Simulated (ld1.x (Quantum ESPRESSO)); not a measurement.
**Ce: generating and testing an ultrasoft potential**

Task: generate the file, and judge it by its errors in other configurations, its logarithmic derivatives, its ghosts and its cutoff.

Program: ld1.x (Quantum ESPRESSO) 7.5. Reference atom: PBEsol, scalar-relativistic, spherical and spin-unpolarised. All values are calculated.

### 1 The atom and the settings

The settings as typed:

```
element                 : cerium (Ce, Z = 58)
type                    : ultrasoft
frozen core             : [Kr] 4d10
valence charge          : 12
reference configuration : 4f1 5s2 5p6 5d1 6s1.75 6p0 (charge +0.25)
partial waves           : 5s (bound): rcut 2.45, rcutus 2.60 bohr; 6s (bound): rcut 2.45, rcutus 2.60 bohr; 5p (bound): rcut 2.60, rcutus 3.30 bohr; 6p (bound, empty): rcut 2.60, rcutus 3.30 bohr; 5d (bound): rcut 3.35, rcutus 4.00 bohr; 5d channel at 2.05 Ry: rcut 3.35, rcutus 4.00 bohr; 4f (bound): rcut 1.65, rcutus 2.00 bohr; 4f channel at 0.1 Ry: rcut 1.65, rcutus 2.00 bohr
local potential         : all-electron potential smoothed inside 1.50 bohr (lloc = -1)
core correction         : Bessel-smoothed model core inside 1.40 bohr
augmentation charge     : built from norm-conserving waves at rcut, not smoothed further
```

The nodes and maxima of the atom's own shells, from an earlier all-electron run, set the scale for the radii.

All-electron outer shells of the reference configuration (PBEsol, scalar-relativistic, ld1.x):

```
shell  level (eV)  outermost node (bohr)  outermost maximum (bohr)
   4p     -212.19                   0.33                      0.62
   4d     -111.78                   0.31                      0.66
   5s      -41.99                   0.75                      1.37
   5p      -24.60                   0.81                      1.55
   4f       -6.80                      –                      0.71
   6s       -4.91                   1.81                      3.68
   5d       -4.37                   0.92                      2.15
   6p       -2.31                   2.15                      4.72
```

### 2 Generating the potential

The input, Ce.in:

```
 &input
   title='Ce', zed=58., rel=1, dft='PBESOL', iswitch=3,
   config='[Xe] 4f1 5d1 6s1.75 6p0',
   nld=4, rlderiv=4.35, eminld=-5.0, emaxld=5.0, deld=0.02
 /
 &inputp
   pseudotype=3, tm=.true., lloc=-1, rcloc=1.50,
   nlcc=.true., new_core_ps=.true., rcore=1.40,
   file_pseudopw='Ce.UPF', file_wfcaegen='ae.wfc', file_wfcncgen='nc.wfc', file_beta='beta', file_chi='chi', file_wfcusgen='us.wfc'
 /
8
5S  1  0   2.00   0.00  2.45  2.60  0.0
6S  2  0   1.75   0.00  2.45  2.60  0.0
5P  2  1   6.00   0.00  2.60  3.30  0.0
6P  3  1   0.00   0.00  2.60  3.30  0.0
5D  3  2   1.00   0.00  3.35  4.00  0.0
5D  3  2   0.00   2.05  3.35  4.00  0.0
4F  4  3   1.00   0.00  1.65  2.00  0.0
4F  4  3   0.00   0.10  1.65  2.00  0.0
 &test
   configts(1)='4f1 5s2 5p6 5d1 6s1.75 6p0'
 /
```

The run is started by

```bash
$ ld1.x < Ce.in > Ce.out
```

Output in Ce.out (without the banner and most projector matrices):

```text
     Program LD1 v.7.5
     --------------------------- All-electron run ----------------------------

     Ce
     scalar relativistic calculation

     atomic number is 58.00
     dft =PBESOL   lsd =0 sic =0 latt =0  beta=0.20 tr2=1.0E-14
     Exchange-correlation= PBESOL
                           (   1   4  10   8   0   0   0)
     mesh =1255 r(mesh) = 100.94310 a.u. xmin = -7.00 dx = 0.01250
     1 Ry =  13.60569312 eV, c = 137.03599908

     n l     nl                  e(Ry)          e(Ha)          e(eV)
     1 0     1S 1( 2.00)     -2958.6340     -1479.3170    -40254.2661
     2 0     2S 1( 2.00)      -473.8284      -236.9142     -6446.7634
     2 1     2P 1( 6.00)      -424.4250      -212.2125     -5774.5968
     3 0     3S 1( 2.00)      -102.0955       -51.0477     -1389.0795
     3 1     3P 1( 6.00)       -86.3859       -43.1929     -1175.3394
     4 0     4S 1( 2.00)       -20.7249       -10.3624      -281.9764
     4 1     4P 1( 6.00)       -15.5959        -7.7979      -212.1925
     3 2     3D 1(10.00)       -64.0588       -32.0294      -871.5650
     5 0     5S 1( 2.00)        -3.0863        -1.5432       -41.9915
     5 1     5P 1( 6.00)        -1.8082        -0.9041       -24.6023
     4 2     4D 1(10.00)        -8.2155        -4.1078      -111.7780
     4 3     4F 1( 1.00)        -0.4999        -0.2499        -6.8008
     5 2     5D 1( 1.00)        -0.3211        -0.1606        -4.3693
     6 0     6S 1( 1.75)        -0.3608        -0.1804        -4.9090
     6 1     6P 1( 0.00)        -0.1695        -0.0848        -2.3068

     final scf error:  2.9E-15 reached in  33 iterations

     Etot =  -17714.119568 Ry,   -8857.059784 Ha, -241012.874784 eV

     Ekin =   18774.799418 Ry,    9387.399709 Ha,  255444.159326 eV
     Encl =  -42911.115419 Ry,  -21455.557709 Ha, -583835.467951 eV
     Eh   =    6833.761986 Ry,    3416.880993 Ha,   92978.068459 eV
     Exc  =    -411.565553 Ry,    -205.782777 Ha,   -5599.634617 eV

     normalization and overlap integrals

     s(1S/1S) =  1.000000  <r> =   0.0246  <r2> =    0.0008  r(max) =   0.0158
     s(2S/2S) =  1.000000  <r> =   0.1052  <r2> =    0.0131  r(max) =   0.0887
     s(2P/2P) =  1.000000  <r> =   0.0924  <r2> =    0.0104  r(max) =   0.0717
     s(3S/3S) =  1.000000  <r> =   0.2788  <r2> =    0.0888  r(max) =   0.2534
     s(3P/3P) =  1.000000  <r> =   0.2768  <r2> =    0.0888  r(max) =   0.2502
     s(4S/4S) =  1.000000  <r> =   0.6375  <r2> =    0.4584  r(max) =   0.5928
     s(4P/4P) =  1.000000  <r> =   0.6750  <r2> =    0.5179  r(max) =   0.6154
     s(3D/3D) =  1.000000  <r> =   0.2537  <r2> =    0.0758  r(max) =   0.2049
     s(5S/5S) =  1.000000  <r> =   1.5165  <r2> =    2.5837  r(max) =   1.3697
     s(5P/5P) =  1.000000  <r> =   1.7589  <r2> =    3.5069  r(max) =   1.5520
     s(4D/4D) =  1.000000  <r> =   0.7445  <r2> =    0.6428  r(max) =   0.6551
     s(4F/4F) =  1.000000  <r> =   1.1032  <r2> =    1.6178  r(max) =   0.7061
     s(5D/5D) =  1.000000  <r> =   2.8843  <r2> =    9.9689  r(max) =   2.1480
     s(6S/6S) =  1.000000  <r> =   4.2224  <r2> =   20.0946  r(max) =   3.6769
     s(6P/6P) =  1.000000  <r> =   5.5376  <r2> =   34.8423  r(max) =   4.7212

     ------------------------ End of All-electron run ------------------------

     --------------------- Generating US pseudopotential ---------------------

      Generating local potential from pseudized AE potential:
      Matching radius rcloc =   1.5000

      Local pseudo, rcloc= 1.514 Estimated cut-off energy=    10.75 Ry

      Computing core charge for nlcc:

       r > 1.40 : true rho core
      Core charge pseudized with two Bessel functions
      Integrated core pseudo-charge :   9.96

      Wfc   5S  rcut= 2.434  Using Troullier-Martins method
      Wfc-us  5S rcutus= 2.624  Estimated cut-off energy=     8.21 Ry

      Wfc   6S  rcut= 2.434  Using Troullier-Martins method
      Wfc-us  6S rcutus= 2.624  Estimated cut-off energy=    16.68 Ry

      Wfc   5P  rcut= 2.624  Using Troullier-Martins method
      Wfc-us  5P rcutus= 3.286  Estimated cut-off energy=     8.18 Ry

      Wfc   6P  rcut= 2.624  Using Troullier-Martins method
      Wfc-us  6P rcutus= 3.286  Estimated cut-off energy=    15.34 Ry

      Wfc   5D  rcut= 3.369  Using Troullier-Martins method
      Wfc-us  5D rcutus= 4.013  Estimated cut-off energy=     7.30 Ry

      Wfc   5D  rcut= 3.369  Using Troullier-Martins method
      Wfc-us  5D rcutus= 4.013  Estimated cut-off energy=     8.81 Ry

      Wfc   4F  rcut= 1.632  Using Troullier-Martins method
      Wfc-us  4F rcutus= 1.993  Estimated cut-off energy=    40.34 Ry

      Wfc   4F  rcut= 1.632  Using Troullier-Martins method
      Wfc-us  4F rcutus= 1.993  Estimated cut-off energy=    63.83 Ry

     ------------------- End of pseudopotential generation -------------------

     [... the all-electron block is printed once more ...]


     Computing logarithmic derivative in   4.35283

       Warning: n=1, l=0 expected 0 nodes, found 1
       Setting wfc to zero for this iteration
       (This warning will only be printed once per wavefunction)

       Warning: n=2, l=1 expected 0 nodes, found 1
       Setting wfc to zero for this iteration
       (This warning will only be printed once per wavefunction)

     Computing logarithmic derivative in   4.35283
     Computing the partial wave expansion
     R is outside the sphere for l=    0 j= 0.00
     R is outside the sphere for l=    0 j= 0.00
     R is outside the sphere for l=    1 j= 0.00
     R is outside the sphere for l=    1 j= 0.00
     R is outside the sphere for l=    2 j= 0.00
     R is outside the sphere for l=    2 j= 0.00
     R is outside the sphere for l=    3 j= 0.00
     R is outside the sphere for l=    3 j= 0.00

     ---------------------- Testing the pseudopotential ----------------------

     Ce
     scalar relativistic calculation

     atomic number is 58.00   valence charge is 12.00
     dft =PBESOL   lsd =0 sic =0 latt =0  beta=0.20 tr2=1.0E-14
     mesh =1255 r(mesh) = 100.94310 xmin = -7.00 dx = 0.01250

     n l     nl             e AE (Ry)        e PS (Ry)    De AE-PS (Ry)
     4 3     4F   1( 1.00)       -0.49985       -0.66084        0.16099  !
     1 0     5S   1( 2.00)       -3.08632       -3.21358        0.12727  !
     2 1     5P   1( 6.00)       -1.80824       -1.91813        0.10990  !
     3 2     5D   1( 1.00)       -0.32114       -0.39139        0.07025  !
     2 0     6S   1( 1.75)       -0.36080       -0.32432       -0.03648  !
     3 1     6P   1( 0.00)       -0.16955       -0.17053        0.00098

     eps = 1.7E-15  iter = 20

     Etot =  -17714.119568 Ry,   -8857.059784 Ha, -241012.874784 eV
     Etotps =   -97.233697 Ry,     -48.616849 Ha,   -1322.931849 eV

     Ekin =      12.091342 Ry,       6.045671 Ha,     164.511087 eV
     Encl =    -170.753007 Ry,     -85.376503 Ha,   -2323.213007 eV
     Ehrt =      60.941420 Ry,      30.470710 Ha,     829.150261 eV
     Ecxc =     -31.226761 Ry,     -15.613380 Ha,    -424.861722 eV
     (Ecc =     -18.853274 Ry,      -9.426637 Ha,    -256.511854 eV)
     Epseu=      31.713308 Ry,      15.856654 Ha,     431.481531 eV

     ---------------------- End of pseudopotential test ----------------------
```

Wall time 2.7 s (1 thread of Neoverse-V2, shared host). (Generation and the later configuration tests together.)

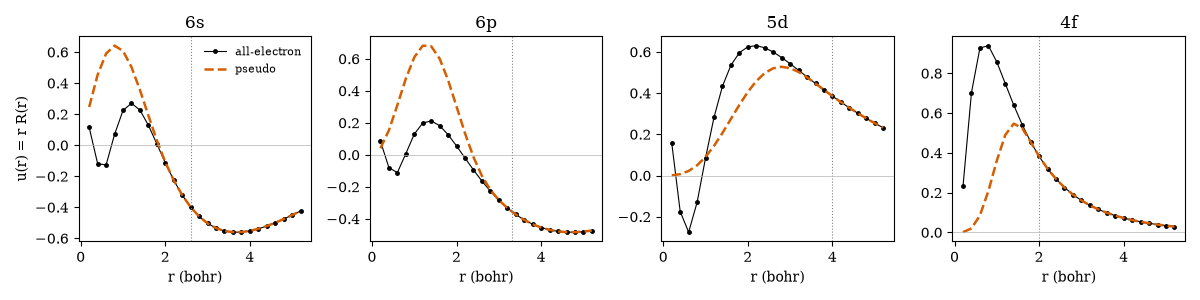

All-electron and pseudo partial waves (6s, 6p, 5d, 4f), with the matching radii dotted. The curves join 26 sampled radii, too few to resolve the innermost nodes.

[end of part 1 of 2]
